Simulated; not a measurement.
**CF/CF (chair multilayer): converging the G0W0 gap**

Aim: see how the G0W0 gap of CF/CF (chair multilayer) on PBEsol moves with empty bands and screening cutoff, and what each rung costs.

Calculated with an electronic-structure code; G0W0 on PBEsol, plane waves, PAW; PAW set soft_1.

## (1) Set-up

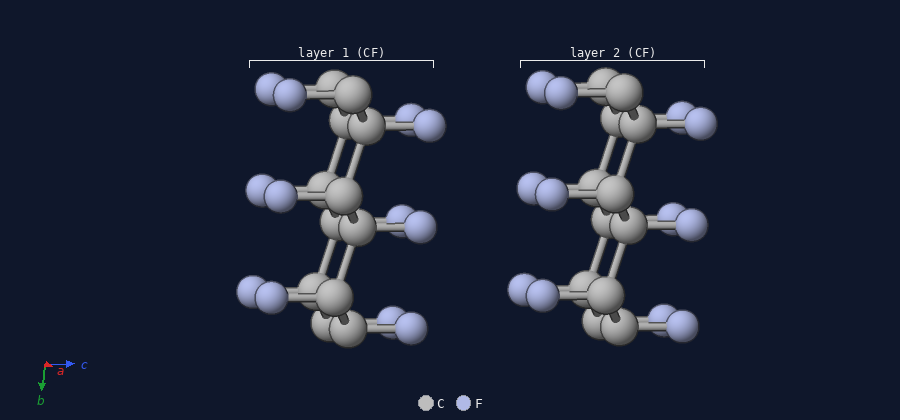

Start, viewed from the side, with the c axis across the page; carbon light grey, fluorine light blue. 2×3×1 cells are drawn.

The cell holds 8 atoms: 4 C and 4 F. Its edges and angles: a = 2.578 Å, b = 2.578 Å, c = 41.400 Å, α = 90.0°, β = 90.0°, γ = 120.0°. Regions: layer 1 (CF), 4 atoms (2 C and 2 F); layer 2 (CF), 4 atoms (2 C and 2 F). Vacuum lies along c.

As a file:

```cif
data_structure
_symmetry_space_group_name_H-M 'P 1'
_symmetry_Int_Tables_number 1
_cell_length_a 2.5775
_cell_length_b 2.5775
_cell_length_c 41.4000
_cell_angle_alpha 90.000
_cell_angle_beta 90.000
_cell_angle_gamma 120.000
_cell_volume 238.19
loop_
_atom_site_label
_atom_site_type_symbol
_atom_site_fract_x
_atom_site_fract_y
_atom_site_fract_z
_atom_site_occupancy
C1 C 0.33333 0.66667 0.43513 1
C2 C 0.66667 0.33333 0.42321 1
F3 F 0.33333 0.66667 0.46805 1
F4 F 0.66667 0.33333 0.39028 1
C5 C 0.33333 0.66667 0.57679 1
C6 C 0.66667 0.33333 0.56487 1
F7 F 0.33333 0.66667 0.60972 1
F8 F 0.66667 0.33333 0.53195 1
```

The structure was relaxed with PBEsol-D3(BJ). The runs that relaxed it are not among those shown. The Coulomb interaction is cut off across the vacuum.

## (2) 80 empty bands, screening to 28 eV

Now the one-shot GW correction: screening in the RPA, then the self-energy of the levels asked for. This step takes PAW set soft_1 files.

The input, input.yaml:

```yaml
crystal:
  lattice:
    - [2.5775015896, 0.0, 0.0]
    - [-1.2887507948, 2.2321818549, 0.0]
    - [0.0, 0.0, 41.4]
  atoms:
    - { symbol: C, position: [0.3333333333, 0.6666666667, 0.4351257723] }
    - { symbol: C, position: [0.6666666667, 0.3333333333, 0.4232115831] }
    - { symbol: F, position: [0.3333333333, 0.6666666667, 0.4680534091] }
    - { symbol: F, position: [0.6666666667, 0.3333333333, 0.3902764322] }
    - { symbol: C, position: [0.3333333333, 0.6666666667, 0.5767884169] }
    - { symbol: C, position: [0.6666666667, 0.3333333333, 0.5648742277] }
    - { symbol: F, position: [0.3333333333, 0.6666666667, 0.6097235678] }
    - { symbol: F, position: [0.6666666667, 0.3333333333, 0.5319465909] }
  periodic: [true, true, false]
kpoints:
  mp_grid: { grid: [6, 6, 1] }
hamiltonian:
  xc: pbesol
  pseudopotentials: { kind: paw, paw: { folder: soft_1 }, xc_functional: pbe }
scf:
  occupations: { method: fixed }
gw:
  n_empty_bands: 80
  ecut_chi: 28
  qp_bands: [v2, c2]
  qp_kpoints: band_edges
  screening: { model: contour_deformation }
```

Launch:

```bash
dft run input.yaml --threads 8 --pin off --max-ram 17510MiB --backend cpu --events-out ev --progress --plain --runs-dir out
```

Numbers of over 12 decimals in the logs are rounded to 6 here.

The program printed:

```text
Engine: dft, aarch64-unknown-linux-gnu
Pseudopotentials: kind: paw
Pseudopotential: C, paw, valence charge 4, recommended cutoff 420 eV (normal), soft_1/C.paw
Pseudopotential: F, paw, valence charge 7, recommended cutoff 420 eV (normal), soft_1/F.paw
Functional definition: PBEsol
  exchange = pbesol_x
  correlation = pbesol_c
Crystal: 8 atoms, lattice volume = 238.193 Å³
Basis set: ecut = 420 eV, 4765 PW (Γ)
Bands: 30, of which v1, the nominal top of the filled ones, is band 22 counted from 1 (21 counted from 0)
Symmetry: 12 space group operations
Space group: P-3m1 (ITA 164), of the structure as read, at distance tolerance 6.2e-5 Å
k-points: 7 of 36
Non-local potential: C, projectors of the file, l = 0: 2, l = 1: 2, l = 2: 1
Non-local potential: F, projectors of the file, l = 0: 2, l = 1: 2, l = 2: 1
PAW form: soft (Blöchl's): semilocal exchange-correlation on the pseudo side does not see the compensation charge
PAW frozen core: C, regenerated for the run's functional, and the local potential with it (the file was generated under x = pbe(κ = 0.804, μ = 0.219515), c = pbe(β = 0.066725))
PAW frozen core: F, regenerated for the run's functional, and the local potential with it (the file was generated under x = pbe(κ = 0.804, μ = 0.219515), c = pbe(β = 0.066725))
PAW one-centre angular grid: C, 110 points (default); XC on 64 Gauss nodes
PAW one-centre angular grid: F, 110 points (default); XC on 64 Gauss nodes
Initial density: superposition of atomic densities (neutral atoms: chi_scale 0, normalization atom)
Initial wavefunctions: pseudopotential atomic-orbital guess
Functional: x = pbesol(κ = 0.804, μ = 0.123457), c = pbesol(β = 0.046)
SCF iter   1: F=—  HF=-4186.005816 eV  |F-HF|=—  |Δ(HF+E_count)|=         —  Δρ=6.63e-2  dr2=4.54e0  ethr=3.10e-3  ⟨swp⟩=6.4  Hψ=1165  notcnv=0  defer=40
preconditioner: auto → Resta (q_TF=auto, 2.059 Å⁻¹)  ε∞=1.7  [insulator: Δε(μ)=3.556 eV  Ē_g=18.966 eV  n_scr=26 (ndim 8)  ℏωp=16.0 eV  f_vac=0.715  ε∞_Penn≈1.7  vacuum switching on, ρ_ref=2.6e-2 e/Å³]
SCF iter   2: F=—  HF=-4184.762374 eV  |F-HF|=—  |Δ(HF+E_count)|=    1.24e0  Δρ=3.06e-2  dr2=8.14e-1  ethr=3.10e-3  ⟨swp⟩=2.3  Hψ=439  notcnv=0  defer=40
SCF iter   3: F=—  HF=-4184.598497 eV  |F-HF|=—  |Δ(HF+E_count)|=   1.64e-1  Δρ=1.22e-2  dr2=2.42e-1  ethr=1.85e-3  ⟨swp⟩=3.6  Hψ=453  notcnv=0  defer=40
SCF iter   4: F=—  HF=-4184.542491 eV  |F-HF|=—  |Δ(HF+E_count)|=   5.60e-2  Δρ=1.74e-3  dr2=2.82e-3  ethr=5.51e-4  ⟨swp⟩=2.9  Hψ=449  notcnv=0  defer=42
SCF iter   5: F=—  HF=-4184.542835 eV  |F-HF|=—  |Δ(HF+E_count)|=   3.44e-4  Δρ=2.26e-4  dr2=4.40e-5  ethr=6.41e-6  ⟨swp⟩=3.3  Hψ=485  notcnv=0  defer=42
SCF iter   6: F=—  HF=-4184.542859 eV  |F-HF|=—  |Δ(HF+E_count)|=   2.40e-5  Δρ=1.07e-4  dr2=2.98e-5  ethr=1.00e-7  ⟨swp⟩=3.3  Hψ=463  notcnv=0  defer=42
SCF iter   7: F=—  HF=-4184.542858 eV  |F-HF|=—  |Δ(HF+E_count)|=   1.04e-6  Δρ=5.30e-5  dr2=7.93e-6  ethr=6.78e-8  ⟨swp⟩=3.1  Hψ=418  notcnv=0  defer=42
SCF iter   8: F=—  HF=-4184.542857 eV  |F-HF|=—  |Δ(HF+E_count)|=   4.83e-7  Δρ=2.76e-5  dr2=2.03e-6  ethr=1.80e-8  ⟨swp⟩=2.0  Hψ=238  notcnv=0  defer=42
SCF iter   9: F=-4184.542857 eV  HF=-4184.542857 eV  |F-HF|=4.01e-8  |Δ(HF+E_count)|=   1.13e-7  Δρ=4.15e-6  dr2=6.94e-8  ethr=2.27e-10  ⟨swp⟩=18.0  Hψ=1548  notcnv=0
SCF 1 converged in 9 iterations: F = -4184.542857 eV  dr2 = 6.94e-8
  greatest PAW one-centre occupation: 0.933 electrons in one spin orbital (limit 2), on the F atom at site 7 (counted from 0), in its partial waves of l = 0
NSCF: frozen V_eff on 7 k-points
G₀W₀ screening: q 1/7
[... further progress lines ...]
SCF converged after 9 iterations
Free energy (F): -4184.542857 eV
Harris-Foulkes:  -4184.542857 eV  (|F-HF|=4.01e-8)
Internal energy: -4184.542857 eV  (E = F + TS)
E sigma→0 (E₀):  -4184.542857 eV
Fermi energy:    -7.568835 eV
--- Per-component energies (eV) ---
  E_band       = -765.998315
  E_kinetic    = 1138.717843
  E_local      = -204685.735192  (includes V_loc(G=0)·N_el)
  E_nonlocal   = 441.830390
  E_hartree    = 101639.265550
  E_xc         = -487.863434
  E_vxc        = -619.634859  (∫ρ·V_xc dr)
  E_paw        = -1174.966174  (= ΣΔE_a)
  E_vpaw       = -319.651881  (= ΣTr[D̂ρ^β])
  E_aug_tail   = 0.002795  (compensation charges beyond the density's cutoff)
  E_ewald      = 98943.951191
  E_core_change = 0.254173  (= ΣΔE_core)
  E_smearing   = -0.000000  (= −TS)
  E_closure    = 0.000000  (closes the sum)
  Σ components = -4184.542857   (vs F -4184.542857, Δ=0.00e0)
--- Band table (eV; the first three rows and the last of 7) ---
  k-point 0: bands = [... 18 lower, -7.5761, -7.5761, -7.5688, -7.5688, -4.6160, -4.3302, -0.1816, -0.1726, ... 4 higher]
  k-point 1: bands = [... 18 lower, -9.0617, -9.0470, -8.1343, -8.1205, -3.5109, -3.2677, 0.0084 (0.0084°), 0.0922 (0.0921°), ... 4 higher]
  k-point 2: bands = [... 18 lower, -11.0629, -11.0185, -8.8271, -8.8023, -2.5280, -2.4495, 0.6454, 0.7834, ... 4 higher]
  k-point 6: bands = [... 18 lower, -11.3443, -11.3443, -10.7656, -10.6861, 1.3845, 1.3845, 1.4454, 1.4454, ... 4 higher]
  ° read free of the cell's end (the report's vacuum.weakly_bound_levels)
  °? not known for the slab's own: over its row's bound_up_to_ev there, or no deeper under its free states than its continued_xc_part_ev in size
--- G₀W₀: contour deformation, 5 samples at zero and on the imaginary axis and 2 off it, 36 q-points, 80 empty bands' worth ---
  eigenvalues of the whole cell's RPA ε∞ on this k-mesh (on a slab, of 1 + 4πα/V) = 1.1642, 1.6266, 1.6266; static W/v taken at q = 0 is 0.690845
  bands read: the sum over 102 bands ends inside a degenerate multiplet in 1 slot, whose members it reads at an even weight; the widest, k=0: bands 102 to 103 (counted from 1) at 1/2 each
  gw.qp_kpoints: band_edges: 4 of 7 stored k-points solved, in 1 pass; an edge of the gap read off the rows below is read off those points alone
    valence top: of the k-points left out ik 4 came nearest to being solved in a further pass, in band 22 (counted from 1, as in the quasiparticle table): it holds the edge there only if its correction is more favourable than any solved in that band by at least 1.580 eV; those differ by 0.932 eV
    conduction bottom: of the k-points left out ik 4 came nearest to being solved in a further pass, in band 23 (counted from 1, as in the quasiparticle table): it holds the edge there only if its correction is more favourable than any solved in that band by at least 2.569 eV; those differ by 0.218 eV
  `?` marks the rows in doubt; gw_qp.tsv's column doubts and the gw_qp event give each row's grounds
    ik  band        ε_KS         Σx   Σc(E_QP)       V_xc       Z   E_QP_lin       E_QP  E_QP is
     0    21     -7.5688   -25.6115     3.1957   -21.0441  0.8485    -8.9575    -8.9405  root
     0    22     -7.5688   -25.6115     3.1957   -21.0441  0.8485    -8.9575    -8.9405  root
     0    23     -4.6160   -11.0778    -3.3158   -16.7521  0.8594    -2.1983    -2.2574  root
     0    24     -4.3302   -11.5536    -3.3599   -17.3767  0.8570    -1.7946    -1.8670  root
     1    21     -8.1343   -26.8737     3.5103   -21.6362  0.8446    -9.8920    -9.8614  root
     1    22     -8.1205   -26.9260     3.5136   -21.6814  0.8447    -9.8821    -9.8513  root
     1    23     -3.5109   -11.4751    -3.4291   -17.4004  0.8554    -0.9319    -1.0147  root
     1    24     -3.2677   -11.7891    -3.4886   -17.8642  0.8533    -0.5773    -0.6812  root ?
     2    21     -8.8271   -28.5006     3.9614   -22.3759  0.8395   -11.0508   -10.9905  root
     2    22     -8.8023   -28.5761     3.9649   -22.4441  0.8397   -11.0297   -10.9694  root
     2    23     -2.5280   -10.3591    -3.6147   -16.5509  0.8532     0.1457     0.0489  root
     2    24     -2.4495   -10.3977    -3.6330   -16.6259  0.8527     0.2477     0.1457  root ?
     3    21     -9.0789   -28.9931     4.1176   -22.5745  0.8377   -11.4533   -11.3798  root
     3    22     -9.0497   -29.0756     4.1207   -22.6514  0.8379   -11.4266   -11.3533  root
     3    23     -2.2392    -8.8781    -3.6995   -15.1037  0.8546     0.3764     0.2868  root
     3    24     -2.2126    -8.8926    -3.7043   -15.1255  0.8544     0.4066     0.3160  root
```

The job ended after 7.3 s (8 threads of Arm Neoverse V1, shared host; peak memory 0.75 GiB; 50 s of CPU time).

In the SCF lines HF is the Harris–Foulkes energy and dr2 the Hartree energy of the density residual, in eV; the loop may stop once dr2 is under the threshold and the program's other checks hold. Hψ counts applications of the Hamiltonian.

This step gave:

* bands summed: 102
* plane waves in the screening matrix: 35
* q-points in the mesh: 36
* G0W0 gap on the mesh: 6.683 eV
* k of the valence top: 0, 0, 0
* k of the conduction bottom: 0, 0, 0
* starting gap on the mesh: 2.953 eV
* Z at the valence top: 0.8485
* Z at the conduction bottom: 0.8594
* least direct G0W0 gap on the computed points: 6.683 eV

The gap on the mesh goes from 2.95 eV to 6.68 eV, a correction of +3.73 eV. Between the two edge states, bare exchange in place of the xc potential would open the gap by 10.24 eV, and correlation takes back 6.51 eV.

## (3) 191 empty bands, screening to 50 eV

Another rung: the empty bands reach about as high as the screening cutoff, so the two stay in balance.

Edit input.yaml of step 2 so:

```diff
@@ -22,5 +22,6 @@
   occupations: { method: fixed }
+  convergence: { dr2_threshold: 1.0e-10 }
 gw:
-  n_empty_bands: 80
-  ecut_chi: 28
+  n_empty_bands: 191
+  ecut_chi: 50.0
   qp_bands: [v2, c2]
```

The program printed:

```text
[...]
Crystal: 8 atoms, lattice volume = 238.193 Å³
Basis set: ecut = 420 eV, 4765 PW (Γ)
Bands: 30, of which v1, the nominal top of the filled ones, is band 22 counted from 1 (21 counted from 0)
[... 1 set-up line as in the run before ...]
[...]
k-points: 7 of 36
[...]
SCF iter   1: F=—  HF=-4186.005816 eV  |F-HF|=—  |Δ(HF+E_count)|=         —  Δρ=6.63e-2  dr2=4.54e0  ethr=3.10e-3  ⟨swp⟩=6.4  Hψ=1165  notcnv=0  defer=40
[...]
SCF iter  11: F=-4184.542857 eV  HF=-4184.542857 eV  |F-HF|=1.74e-10  |Δ(HF+E_count)|=  9.11e-10  Δρ=1.86e-7  dr2=3.28e-11  ethr=1.00e-12  ⟨swp⟩=17.6  Hψ=1561  notcnv=0
SCF 1 converged in 11 iterations: F = -4184.542857 eV  dr2 = 3.28e-11
[...]
NSCF: frozen V_eff on 7 k-points
G₀W₀ screening: q 1/7
[... further progress lines ...]
SCF converged after 11 iterations
Free energy (F): -4184.542857 eV
[...]
Internal energy: -4184.542857 eV  (E = F + TS)
E sigma→0 (E₀):  -4184.542857 eV
Fermi energy:    -7.568480 eV
[...]
--- Band table (eV; the first three rows and the last of 7) ---
  k-point 0: bands = [... 18 lower, -7.5757, -7.5757, -7.5685, -7.5685, -4.6156, -4.3298, -0.1815, -0.1725, ... 4 higher]
  k-point 1: bands = [... 18 lower, -9.0614, -9.0467, -8.1339, -8.1201, -3.5105, -3.2674, 0.0088 (0.0088°), 0.0925 (0.0925°), ... 4 higher]
  k-point 2: bands = [... 18 lower, -11.0626, -11.0181, -8.8268, -8.8020, -2.5277, -2.4491, 0.6458, 0.7837, ... 4 higher]
  k-point 6: bands = [... 18 lower, -11.3439, -11.3439, -10.7652, -10.6857, 1.3848, 1.3848, 1.4458, 1.4458, ... 4 higher]
  ° read free of the cell's end (the report's vacuum.weakly_bound_levels)
[...]
0    21     -7.5685   -25.6115     3.3448   -21.0441  0.8340    -8.8042    -8.7911  root
     0    22     -7.5685   -25.6115     3.3448   -21.0441  0.8340    -8.8042    -8.7911  root
     0    23     -4.6156   -11.0778    -3.5490   -16.7521  0.8525    -2.4453    -2.4903  root
     0    24     -4.3298   -11.5536    -3.5868   -17.3767  0.8493    -2.0382    -2.0936  root
     1    21     -8.1339   -26.8737     3.7560   -21.6362  0.8296    -9.6370    -9.6154  root
     1    22     -8.1201   -26.9260     3.7624   -21.6814  0.8296    -9.6239    -9.6022  root
     1    23     -3.5105   -11.4751    -3.6670   -17.4004  0.8476    -1.1940    -1.2522  root
     1    24     -3.2674   -11.7890    -3.7216   -17.8642  0.8449    -0.8430    -0.9139  root
[...]
3    21     -9.0786   -28.9931     4.5085   -22.5745  0.8216   -11.0326   -10.9887  root
     3    22     -9.0494   -29.0756     4.5157   -22.6514  0.8217   -11.0017   -10.9580  root
     3    23     -2.2388    -8.8781    -4.0515   -15.1037  0.8468    -0.0109    -0.0647  root
     3    24     -2.2122    -8.8926    -4.0555   -15.1255  0.8466     0.0197    -0.0348  root
```

The job ended after 16 s (8 threads; peak memory 1.4 GiB).

This step gave:

```
bands summed                                 : 213
plane waves in the screening matrix          : 233
q-points in the mesh                         : 36
G0W0 gap on the mesh                         : 6.301 eV
k of the valence top                         : 0, 0, 0
k of the conduction bottom                   : 0, 0, 0
starting gap on the mesh                     : 2.953 eV
Z at the valence top                         : 0.8340
Z at the conduction bottom                   : 0.8525
least direct G0W0 gap on the computed points : 6.301 eV
```

Against the run with 6×6×1 mesh, 80 empty bands, screening to 28 eV, PAW set soft_1 files, the gap moves by −0.38 eV.

## (4) Convergence and cost

Times are wall times on 8 threads of Arm Neoverse V1, shared host, good to a factor of about two.

| mesh | files | frequency | bands summed | cutoff (eV) | start (eV) | G0W0 (eV) | time | host memory (GiB) |
| --- | --- | --- | --- | --- | --- | --- | --- | --- |
| 6×6×1 | PAW set soft_1 | contour deformation | 102 | 28 | 2.953 | 6.683 | 7.3 s | 0.75 |
| 6×6×1 | PAW set soft_1 | contour deformation | 213 | 50 | 2.953 | 6.301 | 16 s | 1.4 |

The parts of the quasiparticle energy at the two band edges (eV; QP = start + Σx + Σc − Vxc):

| run | edge | start | Σx | Σc | Vxc | Z | QP |
| --- | --- | --- | --- | --- | --- | --- | --- |
| 102 bands | valence top | -7.57 | -25.61 | 3.20 | -21.04 | 0.85 | -8.94 |
| 102 bands | conduction bottom | -4.62 | -11.08 | -3.32 | -16.75 | 0.86 | -2.26 |
| 213 bands | valence top | -7.57 | -25.61 | 3.34 | -21.04 | 0.83 | -8.79 |
| 213 bands | conduction bottom | -4.62 | -11.08 | -3.55 | -16.75 | 0.85 | -2.49 |

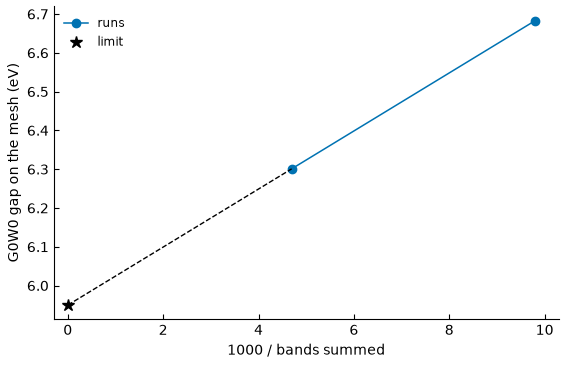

The gap against one over the number of bands; the dashed line carries the two highest rungs to the limit.

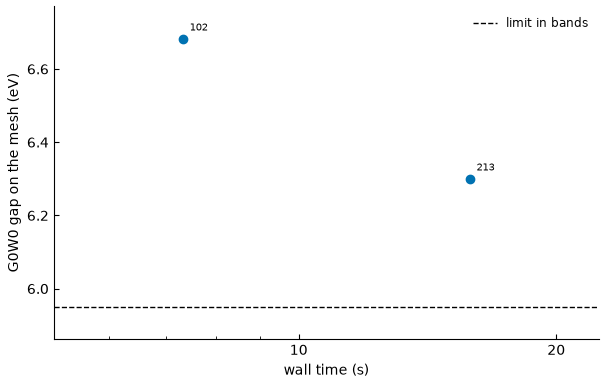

Result against wall time.

## (5) Results

```
102 bands, 28 eV                    : 6.683 eV
213 bands, 50 eV                    : 6.301 eV
estimated limit in bands and cutoff : 5.95 eV
mesh and start                      : 6×6×1, PBEsol
```

**Reading.** A line in one over the bands through the two rungs gives 5.95 eV, −0.35 eV from the top rung; with two points alone it is an unchecked estimate. The rungs stand 0.73 eV (102 bands) and 0.35 eV (213 bands) from it. From 102 to 213 bands the gap moves by −0.38 eV while the time grows 2.2-fold. Σc changes by +0.15 eV at the valence top and −0.23 eV at the conduction bottom, so both edges matter. The mesh in the plane is coarse for a sheet; gap and any exciton binding can still move on denser ones.

[Paths, hosts, dates, memory and timing lines, banners, echoed tables and standing remarks are left out of the program output.]

[Logs are printed without paths, hosts, clocks, repeated set-up lines and the standing remarks that a program may print on its own settings, such as how far it seeks lower states.]

[Runs of the session that timed out or met a known fault of the program may be left out.]

[Cells called generated may have been cut or substituted from an entry of the Crystallography Open Database or the Materials Project.]

[Hosts, paths, dates, database ids (printed as entryN), source tags and the programs' standing remarks are cut or masked in the printed files.]
